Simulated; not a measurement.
# ZrAs3: from a guess to a relaxed structure, part 3 of 3

Where does this trial cell of ZrAs3 go when cell and atoms are let free?

DFT PBE, scalar-relativistic, plane waves, PAW.

### 4 Full relaxation

The end of the coarse run is made exact in the group found at a tolerance of 0.06 Å and reduced to its primitive cell.

The input, input.yaml:

```yaml
crystal:
  lattice:
    - [0.0, 3.3844938835, 3.3844938835]
    - [3.3844938835, 0.0, 3.3844938835]
    - [3.3844938835, 3.3844938835, 0.0]
  atoms:
    - { symbol: Zr, position: [0.5, 0.5, 0.5] }
    - { symbol: As, position: [0.25, 0.25, 0.25] }
    - { symbol: As, position: [0.75, 0.75, 0.75] }
    - { symbol: As, position: [0.0, 0.0, 0.0] }
basis:
  ecutwfc: 420
kpoints:
  mp_grid: { grid: [12, 12, 12] }
hamiltonian:
  xc: pbe
scf:
  occupations: { method: gaussian, width: 0.1 }
output:
  forces: true
  stress: true
  eigenvalues: true
  write_density: true
  write_potential: true
  elf: true
  volumetric_format: npy
relax:
  adjacent_minimum: "off"
  f_tol: 0.01
  max_steps: 80
  cell: { stress_tol: 0.05 }
```

Started as:

```bash
$ dft run input.yaml --threads 1 --pin off --max-ram 2048MiB --backend cpu --events-out ev --progress --plain --runs-dir out
```

Log:

```text
Warning: RAYON_NUM_THREADS=1 ignored (pool sized by the plan → 1); use --threads N
Engine: dft, x86_64-unknown-linux-gnu
Pseudopotentials: kind: paw
Pseudopotential: Zr, paw, valence charge 12, recommended cutoff 420 eV (normal), Zr.paw
Pseudopotential: As, paw, valence charge 15, recommended cutoff 420 eV (normal), As.paw
Functional definition: PBE
  parameter kappa = 0.804
  parameter beta = 0.06672455060314922
  exchange = pbe_x(kappa = kappa, mu = beta*pi^2/3)
  correlation = pbe_c(beta = beta)
Crystal: 4 atoms, lattice volume = 77.537 Å³
Basis set: ecut = 420 eV, 1459 PW (Γ), exchange–correlation on 64×64×64 points (8 copies of the dense FFT grid, shifted against one another)
Bands: 35, of which v1, the nominal top of the filled ones, is band 29 counted from 1 (28 counted from 0)
Symmetry: 48 space group operations
Space group: Fm-3m (ITA 225), of the structure as read, at distance tolerance 4.3e-5 Å
k-points: 72 of 1728
Non-local potential: Zr, projectors of the file, l = 0: 3, l = 1: 2, l = 2: 2, l = 3: 2
Non-local potential: As, projectors of the file, l = 0: 2, l = 1: 2, l = 2: 3, l = 3: 1
PAW form: soft (Blöchl's): semilocal exchange-correlation on the pseudo side does not see the compensation charge
PAW one-centre angular grid: Zr, 590 points (default); XC on 64 Gauss nodes
PAW one-centre angular grid: As, 590 points (default); XC on 64 Gauss nodes
Initial density: superposition of atomic densities (neutral atoms: chi_scale 0, normalization atom), corrected by the library's trained network
Initial wavefunctions: pseudopotential atomic-orbital guess
Functional: x = pbe(κ = 0.804, μ = 0.2195149727645171), c = pbe(β = 0.06672455060314922)
SCF iter   1: F=—  HF=-18752.334067 eV  |F-HF|=—  |Δ(HF+E_count)|=         —  Δρ=4.86e-3  dr2=3.69e-2  ethr=1.77e-3  ⟨swp⟩=5.3  Hψ=9014  notcnv=0
preconditioner: auto → Kerker (q_TF=auto, 2.592 Å⁻¹)  [metal: Δε(μ)=0.006 eV  Ē_g=7.553 eV  σ=0.100 eV  W_gap=0.04  n_scr=14 (ndim 8)  ℏωp=18.4 eV  f_vac=0.000  D(μ)=4.81/eV (n_scr^D=58)]
SCF iter   2: F=—  HF=-18752.328095 eV  |F-HF|=—  |Δ(HF+E_count)|=   5.97e-3  Δρ=2.15e-3  dr2=6.06e-3  ethr=6.48e-5  ⟨swp⟩=1.1  Hψ=3103  notcnv=0
SCF iter   3: F=—  HF=-18752.327576 eV  |F-HF|=—  |Δ(HF+E_count)|=   5.19e-4  Δρ=6.54e-4  dr2=3.61e-4  ethr=1.06e-5  ⟨swp⟩=2.0  Hψ=2912  notcnv=0  defer=2
SCF iter   4: F=—  HF=-18752.327603 eV  |F-HF|=—  |Δ(HF+E_count)|=   2.68e-5  Δρ=2.12e-4  dr2=2.35e-5  ethr=6.33e-7  ⟨swp⟩=2.2  Hψ=3339  notcnv=0  defer=1
SCF iter   5: F=—  HF=-18752.327603 eV  |F-HF|=—  |Δ(HF+E_count)|=   1.98e-7  Δρ=8.22e-5  dr2=3.85e-6  ethr=4.13e-8  ⟨swp⟩=2.0  Hψ=4206  notcnv=0  defer=1
SCF iter   6: F=—  HF=-18752.327604 eV  |F-HF|=—  |Δ(HF+E_count)|=   1.27e-6  Δρ=1.71e-5  dr2=2.01e-7  ethr=6.76e-9  ⟨swp⟩=2.0  Hψ=4419  notcnv=0  defer=1
SCF iter   7: F=-18752.327604 eV  HF=-18752.327604 eV  |F-HF|=1.98e-8  |Δ(HF+E_count)|=   3.81e-8  Δρ=2.91e-6  dr2=7.82e-9  ethr=1.75e-10  ⟨swp⟩=10.9  Hψ=16803  notcnv=0
SCF 1 converged in 7 iterations: F = -18752.327604 eV  dr2 = 7.82e-9
relax step   1: F+E_penalty+E_count = -18752.32760416 eV  Δ(F+E_penalty+E_count) = +0.000e0 eV  max|allowed force component| = 2.024e-18 eV/Å  Δτ_max = 0.0000 Å  P = +0.289 GPa  Ω = 77.537 Å³  (7 SCF iters, dr2 threshold 1.00e-7 eV, accepted)
Crystal: 4 atoms, lattice volume = 78.062 Å³
Basis set: ecut = 420 eV, 1471 PW (Γ), exchange–correlation on 64×64×64 points (8 copies of the dense FFT grid, shifted against one another)
Initial density: handed on by an earlier stage of this run
Initial wavefunctions: those handed on with the density
iter 1 solved again at ethr=1.84e-6 eV; its pass at ethr=3.10e-3 eV (dr2=1.05e-3 eV) is discarded
SCF iter   1: F=—  HF=-18752.327626 eV  |F-HF|=—  |Δ(HF+E_count)|=         —  Δρ=6.56e-4  dr2=1.05e-3  ethr=1.84e-6  ⟨swp⟩=2.0  Hψ=9599  notcnv=0
preconditioner: auto → Kerker (q_TF=auto, 2.589 Å⁻¹)  [metal: Δε(μ)=0.002 eV  Ē_g=7.556 eV  σ=0.100 eV  W_gap=0.01  n_scr=14 (ndim 8)  ℏωp=18.3 eV  f_vac=0.000  D(μ)=4.85/eV (n_scr^D=58)]
SCF iter   2: F=—  HF=-18752.327451 eV  |F-HF|=—  |Δ(HF+E_count)|=   1.75e-4  Δρ=2.20e-4  dr2=1.12e-4  ethr=1.83e-6  ⟨swp⟩=1.9  Hψ=2638  notcnv=0
SCF iter   3: F=—  HF=-18752.327424 eV  |F-HF|=—  |Δ(HF+E_count)|=   2.69e-5  Δρ=7.61e-5  dr2=5.94e-6  ethr=1.96e-7  ⟨swp⟩=2.0  Hψ=2732  notcnv=0
SCF iter   4: F=—  HF=-18752.327423 eV  |F-HF|=—  |Δ(HF+E_count)|=   9.16e-7  Δρ=2.45e-5  dr2=4.18e-7  ethr=1.04e-8  ⟨swp⟩=2.0  Hψ=4113  notcnv=0
SCF iter   5: F=-18752.327423 eV  HF=-18752.327423 eV  |F-HF|=4.75e-9  |Δ(HF+E_count)|=   2.03e-7  Δρ=9.77e-6  dr2=5.68e-8  ethr=3.67e-10  ⟨swp⟩=8.1  Hψ=16124  notcnv=0
SCF 2 converged in 5 iterations: F = -18752.327423 eV  dr2 = 5.68e-8
  Residual-converged pass: ⟨swp⟩=1.0  Hψ=2808  notcnv=0  max |occ|·‖R‖ = 7.1e-9 eV (tolerance 1.0e-8 eV)  dr2=5.68e-8  dr2_onsite=8.99e-9  max |Δocc| = 3.4e-11
relax step   2: F+E_penalty+E_count = -18752.32742324 eV  Δ(F+E_penalty+E_count) = +1.809e-4 eV  max|allowed force component| = 1.908e-17 eV/Å  Δτ_max = 0.0000 Å  P = -0.345 GPa  Ω = 78.062 Å³  energy of the carried Pulay correction = -8.337e-5 eV  (5 SCF iters, dr2 threshold 2.09e-7 eV, rejected (line search))
Crystal: 4 atoms, lattice volume = 77.776 Å³
iter 1 solved again at ethr=5.28e-7 eV; its pass at ethr=3.10e-3 eV (dr2=3.01e-4 eV) is discarded
SCF iter   1: F=—  HF=-18752.327842 eV  |F-HF|=—  |Δ(HF+E_count)|=         —  Δρ=3.56e-4  dr2=3.04e-4  ethr=5.28e-7  ⟨swp⟩=2.0  Hψ=9457  notcnv=0
preconditioner: auto → Kerker (q_TF=auto, 2.591 Å⁻¹)  [metal: Δε(μ)=0.006 eV  Ē_g=7.570 eV  σ=0.100 eV  W_gap=0.03  n_scr=14 (ndim 8)  ℏωp=18.4 eV  f_vac=0.000  D(μ)=4.84/eV (n_scr^D=58)]
SCF iter   2: F=—  HF=-18752.327792 eV  |F-HF|=—  |Δ(HF+E_count)|=   5.03e-5  Δρ=1.18e-4  dr2=3.18e-5  ethr=5.28e-7  ⟨swp⟩=1.9  Hψ=2645  notcnv=0
SCF iter   3: F=—  HF=-18752.327780 eV  |F-HF|=—  |Δ(HF+E_count)|=   1.13e-5  Δρ=3.99e-5  dr2=1.68e-6  ethr=5.58e-8  ⟨swp⟩=2.0  Hψ=2722  notcnv=0
SCF iter   4: F=—  HF=-18752.327780 eV  |F-HF|=—  |Δ(HF+E_count)|=   2.67e-7  Δρ=1.27e-5  dr2=1.12e-7  ethr=2.94e-9  ⟨swp⟩=2.0  Hψ=4119  notcnv=0
SCF iter   5: F=—  HF=-18752.327780 eV  |F-HF|=—  |Δ(HF+E_count)|=   5.44e-8  Δρ=5.07e-6  dr2=1.48e-8  ethr=1.96e-10  ⟨swp⟩=2.0  Hψ=4583  notcnv=0
SCF iter   6: F=—  HF=-18752.327780 eV  |F-HF|=—  |Δ(HF+E_count)|=   4.62e-9  Δρ=1.19e-6  dr2=1.12e-9  ethr=2.59e-11  ⟨swp⟩=2.0  Hψ=4447  notcnv=0
SCF iter   7: F=—  HF=-18752.327780 eV  |F-HF|=—  |Δ(HF+E_count)|=  5.46e-10  Δρ=4.34e-7  dr2=1.18e-10  ethr=1.97e-12  ⟨swp⟩=2.0  Hψ=4506  notcnv=0
SCF iter   8: F=-18752.327780 eV  HF=-18752.327780 eV  |F-HF|=3.64e-12  |Δ(HF+E_count)|=  2.18e-11  Δρ=9.76e-8  dr2=6.53e-12  ethr=1.00e-12  ⟨swp⟩=5.0  Hψ=11095  notcnv=0
SCF 3 converged in 8 iterations: F = -18752.327780 eV  dr2 = 6.53e-12
relax step   3: F+E_penalty+E_count = -18752.32777988 eV  Δ(F+E_penalty+E_count) = -1.757e-4 eV  max|allowed force component| = 1.850e-17 eV/Å  Δτ_max = 0.0000 Å  P = -0.002 GPa  Ω = 77.776 Å³  energy of the carried Pulay correction = -3.796e-5 eV  (8 SCF iters, accepted)
Basis set: ecut = 420 eV, 1471 PW (Γ), exchange–correlation on 72×72×72 points (8 copies of the dense FFT grid, shifted against one another)
Initial wavefunctions: pseudopotential atomic-orbital guess (no wavefunctions were taken with the density)
iter 1 solved again at ethr=2.19e-8 eV; its pass at ethr=3.10e-3 eV (dr2=1.25e-5 eV) is discarded
SCF iter   1: F=—  HF=-18752.327819 eV  |F-HF|=—  |Δ(HF+E_count)|=         —  Δρ=4.65e-6  dr2=1.26e-9  ethr=2.19e-8  ⟨swp⟩=3.0  Hψ=15982  notcnv=0
preconditioner: auto → Kerker (q_TF=auto, 2.591 Å⁻¹)  [metal: Δε(μ)=0.006 eV  Ē_g=7.573 eV  σ=0.100 eV  W_gap=0.03  n_scr=14 (ndim 8)  ℏωp=18.4 eV  f_vac=0.000  D(μ)=4.84/eV (n_scr^D=58)]
SCF iter   2: F=—  HF=-18752.327819 eV  |F-HF|=—  |Δ(HF+E_count)|=   5.57e-7  Δρ=2.53e-6  dr2=8.43e-10  ethr=2.22e-12  ⟨swp⟩=2.9  Hψ=4899  notcnv=0
SCF iter   3: F=—  HF=-18752.327819 eV  |F-HF|=—  |Δ(HF+E_count)|=   1.18e-8  Δρ=9.16e-7  dr2=1.48e-10  ethr=1.48e-12  ⟨swp⟩=2.0  Hψ=3028  notcnv=0
SCF iter   4: F=-18752.327819 eV  HF=-18752.327819 eV  |F-HF|=0.00e0  |Δ(HF+E_count)|=   1.24e-9  Δρ=1.31e-7  dr2=8.66e-12  ethr=1.00e-12  ⟨swp⟩=4.1  Hψ=11474  notcnv=0
SCF 4 converged in 4 iterations: F = -18752.327819 eV  dr2 = 8.66e-12
relax step   4: F+E_penalty+E_count = -18752.32781862 eV  Δ(F+E_penalty+E_count) = -3.874e-5 eV  max|allowed force component| = 2.371e-17 eV/Å  Δτ_max = 0.0000 Å  P = -0.002 GPa  Ω = 77.776 Å³  stress off target by 1.56e-3 GPa  SCF on the basis re-selected at this cell (its energy is not comparable with the rows above)  (4 SCF iters)
basis re-selected at this cell: Δ(F+E_penalty+E_count) = -3.874e-5 eV, ΔP = +0.000 GPa vs the last step (what re-selecting the basis moved, of the pressure what is left beyond the Pulay correction that the steps carried, after the strain that the cell walked since its last selection, with what the two solves' SCF thresholds leave and, on support functions, any second-order correction that the steps lacked; it is no measure of the basis error at this ecutwfc). The dense FFT grid was sized anew with the basis: this SCF ran on 36×36×36 points, the steps before it on 32×32×32, so part of this shift can come from that change (see relax.cell in the input reference). This SCF's stress stands 1.56e-3 GPa from its target on what of the cell is left free (relax.cell.stress_tol is 5.00e-2 GPa) and its largest allowed force component is 2.37e-17 eV/Å (relax.f_tol is 1.00e-2 eV/Å): within both
SCF converged after 4 iterations
Free energy (F): -18752.327819 eV
Harris-Foulkes:  -18752.327819 eV  (|F-HF|=0.00e0)
Internal energy: -18752.303639 eV  (E = F + TS)
E sigma→0 (E₀):  -18752.315729 eV
Entropy (-TS):   -0.024180 eV (-6.045 meV/atom)
Fermi energy:    13.480015 eV
--- Per-component energies (eV) ---
  E_band       = -669.684120
  E_kinetic    = 640.781540
  E_local      = -5022.289129  (includes V_loc(G=0)·N_el)
  E_nonlocal   = -1932.316891
  E_hartree    = 2727.547677
  E_xc         = -400.306157
  E_vxc        = -429.982959  (∫ρ·V_xc dr)
  E_paw        = -8457.493824  (= ΣΔE_a)
  E_vpaw       = 619.028206  (= ΣTr[D̂ρ^β])
  E_aug_tail   = 0.000048  (compensation charges beyond the density's cutoff)
  E_ewald      = -6308.226903
  E_smearing   = -0.024180  (= −TS)
  E_closure    = -0.000000  (closes the sum)
  Σ components = -18752.327819   (vs F -18752.327819, Δ=0.00e0)
--- Forces (eV/Å), atoms counted from 1 ---
  atom   1  Zr     0.00000000    -0.00000000    -0.00000000
  atom   2  As     0.00000000    -0.00000000    -0.00000000
  atom   3  As    -0.00000000     0.00000000     0.00000000
  atom   4  As     0.00000000    -0.00000000    -0.00000000
  max |Σ_I F_I| component: 4.63e-18 eV/Å
--- Stress (GPa, compression-positive) ---
       -0.001563      -0.000000      -0.000000
       -0.000000      -0.001563      -0.000000
        0.000000      -0.000000      -0.001563
  P = ⅓ Tr σ = -0.0016 GPa (-0.016 kbar)
--- Band table (eV; the first three rows and the last of 72) ---
  k-point 0: bands = ["-35.8603", "-22.8629", "-22.8629", "-22.8629", "-22.8628", "-22.8628", "-22.0597", "-22.0597", "-22.0597", "-22.0580", "-22.0580", "-22.0530", "-22.0530", "-22.0530", "-22.0435", "-22.0435", "-13.8859", "-13.8859", "-13.8859", "-0.5998", "4.5035", "5.7389", "9.2379", "9.2379", "9.2379", "10.6377", "10.6377", "10.6377", "13.3383", "13.3383", "14.7079", "14.7079", "14.7079", "17.9529", "17.9529"]
  k-point 1: bands = ["-35.8603", "-22.8629", "-22.8629", "-22.8629", "-22.8628", "-22.8628", "-22.0595", "-22.0595", "-22.0594", "-22.0577", "-22.0577", "-22.0531", "-22.0531", "-22.0531", "-22.0438", "-22.0438", "-13.8880", "-13.8862", "-13.8862", "-0.5364", "4.3927", "5.5999", "9.2036", "9.2089", "9.2089", "10.6153", "10.6153", "11.1497", "13.5035", "13.5035", "14.2507", "14.6536", "14.6536", "17.9887", "17.9887"]
  k-point 2: bands = ["-35.8602", "-22.8629", "-22.8629", "-22.8629", "-22.8628", "-22.8628", "-22.0592", "-22.0592", "-22.0588", "-22.0570", "-22.0570", "-22.0536", "-22.0534", "-22.0534", "-22.0445", "-22.0445", "-13.8935", "-13.8869", "-13.8869", "-0.3495", "4.0807", "5.2534", "9.1125", "9.1125", "9.4012", "10.6205", "10.6205", "12.2579", "13.3889", "13.8434", "13.8434", "14.5780", "14.5780", "18.0991", "18.0991"]
  k-point 71: bands = ["-35.8595", "-22.8630", "-22.8629", "-22.8629", "-22.8627", "-22.8627", "-22.0581", "-22.0569", "-22.0558", "-22.0558", "-22.0548", "-22.0548", "-22.0545", "-22.0537", "-22.0469", "-22.0469", "-13.9059", "-13.9059", "-13.8963", "2.0033", "2.5240", "2.5240", "7.2568", "9.9325", "9.9325", "11.4760", "12.7232", "12.9843", "14.5230", "14.5230", "14.6856", "14.8261", "16.4794", "17.3921", "17.3921"]
--- Relaxed structure (3 steps of the walk, 2 accepted, 1 SCFs on fresh bases) ---
  F+E_penalty+E_count = -18752.32781862 eV   max|allowed force component| = 2.371e-17 eV/Å   (the final SCF, on the basis selected at the relaxed cell)
  cell:  # Å, volume = 77.7760 Å³
    - [1.2738430082239003e-35, 3.3879619670284087, 3.3879619670284087]
    - [3.3879619670284087, -7.643058049343386e-35, 3.3879619670284087]
    - [3.3879619670284087, 3.3879619670284087, -1.1464587074015075e-34]
  atoms:
    - { symbol: Zr, position: [0.5, 0.5, 0.5] }
    - { symbol: As, position: [0.25, 0.25, 0.25] }
    - { symbol: As, position: [0.75, 0.75, 0.75] }
    - { symbol: As, position: [5.7237943303706085e-36, -6.09426645531369e-36, -2.1394765215462947e-36] }
```

It took 18 s on 1 thread of AMD EPYC 9R45 (Zen 5), shared host; peak memory 0.54 GiB.

The steps of the relaxation:

```
step  energy from step 1 (eV/cell)  largest force component (eV/Å)  pressure (GPa)  volume (Å³)
   1                        0.0000                          0.0000            0.29        77.54
   2                        0.0002                          0.0000           -0.35        78.06
   3                       -0.0002                          0.0000            0.00        77.78
   4                       -0.0002                          0.0000            0.00        77.78
```

Step 1 is the start. Step 4 repeats the geometry before it on a plane-wave basis chosen anew for that cell, so its energy need not be comparable with the rows above. Step 2 was tried and not accepted.

Lengths and angles in the start's conventional setting:

|  | before | after | change |
| --- | --- | --- | --- |
| a (Å) | 6.769 | 6.776 | +0.1 % |
| b (Å) | 6.769 | 6.776 | +0.1 % |
| c (Å) | 6.769 | 6.776 | +0.1 % |
| volume (Å³/atom) | 19.38 | 19.44 | +0.3 % |
| shortest distance (Å) | 2.931 | 2.934 | +0.1 % |
| space group (0.01 Å) | Fm-3m | Fm-3m | same |

The run keeps the 48 symmetry operations of the start, so it could not have lowered the symmetry.

Axes a, b and c in the maps are those of this run's conventional cell (a, b, c = 6.776, 6.776, 6.776 Å).

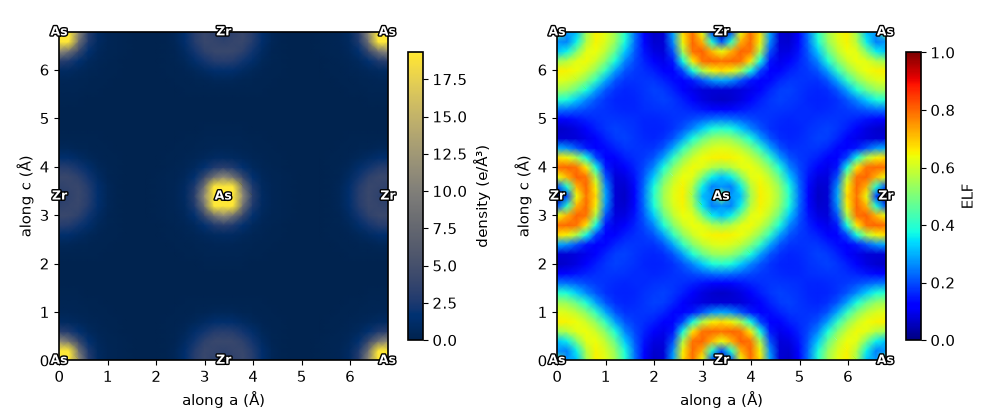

Density (left) and ELF (right) in a lattice plane of the grid's cell (edges 6.78 and 6.78 Å, at 0.000 of the third edge), which holds Zr and As. Only atoms in the plane are labelled; the density scale stops at 19.30 e/Å³. Both are smooth fields of the valence electrons: close to the nuclei they are not physical.

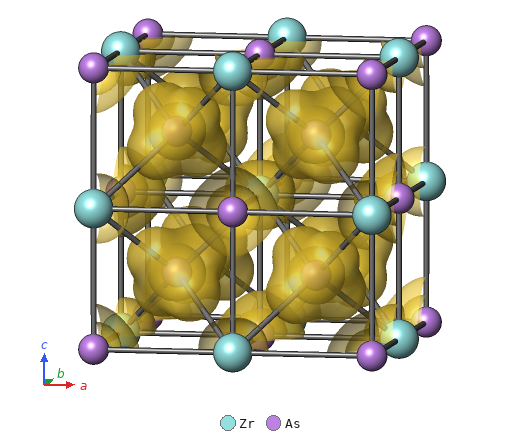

Surface of ELF = 0.59, drawn in one cell.

Outside the cores ELF peaks at 0.72 on the As–Zr line, 1.1 Å from As; 0.65 in the shell around As, 0.8 Å from As.

### 5 Changing settings: xc_grid 1, n_extra_bands 8, mixing.algorithm broyden, mixing.beta 0.1

Edit input.yaml of step 4 so:

```diff
@@ -12,2 +12,3 @@
   ecutwfc: 420
+  xc_grid: 1
 kpoints:
@@ -18,10 +19,8 @@
   occupations: { method: gaussian, width: 0.1 }
+  n_extra_bands: 8
+  mixing: { algorithm: broyden, beta: 0.1 }
 output:
   forces: true
+  eigenvalues: true
   stress: true
-  eigenvalues: true
-  write_density: true
-  write_potential: true
-  elf: true
-  volumetric_format: npy
 relax:
```

Started as:

```bash
$ dft run input.yaml --threads 1 --pin off --max-ram 2048MiB --backend cpu --events-out ev --progress --plain --runs-dir out
```

Log, shortened:

```text
Warning: RAYON_NUM_THREADS=1 ignored (pool sized by the plan → 1); use --threads N
scf.n_extra_bands = 8 over 29 filled bands (N_el = 57.0): the run solves 37 bands
[...]
[... 4 set-up lines as earlier in the session ...]
[...]
Crystal: 4 atoms, lattice volume = 77.537 Å³
[...]
  cell:  # Å, volume = 77.7761 Å³
    - [7.643058049343385e-35, 3.3879630268267866, 3.3879630268267866]
    - [3.3879630268267866, 7.643058049343385e-35, 3.3879630268267866]
    - [3.3879630268267866, 3.3879630268267866, -2.547686016447795e-35]
  atoms:
    - { symbol: Zr, position: [0.5, 0.5, 0.5] }
    - { symbol: As, position: [0.25, 0.25, 0.25] }
    - { symbol: As, position: [0.7500000000000001, 0.7500000000000001, 0.7500000000000001] }
    - { symbol: As, position: [-2.632667537876772e-36, 4.746674100833231e-36, 2.4034379105682403e-36] }
```

Run time: 23 s. Hardware: 1 thread of AMD EPYC 9R45 (Zen 5), shared host; peak memory 0.52 GiB.

| run | ending | energy change | pressure (GPa) | gap (eV) | force (eV/Å) | cycles | time |
| --- | --- | --- | --- | --- | --- | --- | --- |
| step 4 | converged | 0 | 0.0 | 0.00 | 0.00 | - | 18 s |
| variant | converged | 0.0 meV/atom | 0.0 | 0.00 | 0.00 | - | 23 s |

Changing the numerical grids, band count and mixing leaves the energy as it was (0.0 meV/atom).

### 6 Results

This closing draws on all 3 parts. Changes of volume or cell count from the first structure of part 1.

| quantity | value |
| --- | --- |
| symmetry at the end (tolerance 0.05 Å) | space group Fm-3m (No. 225) |
| conventional cell | a = 6.776 Å, b = 6.776 Å, c = 6.776 Å, α = 90.00°, β = 90.00°, γ = 90.00° |
| volume | 19.44 Å³/atom |
| energy over the elements | -0.02 eV/atom |
| gap on the mesh | none (metal) |

What this shows: The space group Fm-3m (No. 225) is kept, and the volume per atom shrinks by 20.6 % from the first guess. The formation energy of this structure is too near zero to say whether it is bound against the elements. No finished test with a distortion of lower symmetry is shown, so the end may be a saddle point.
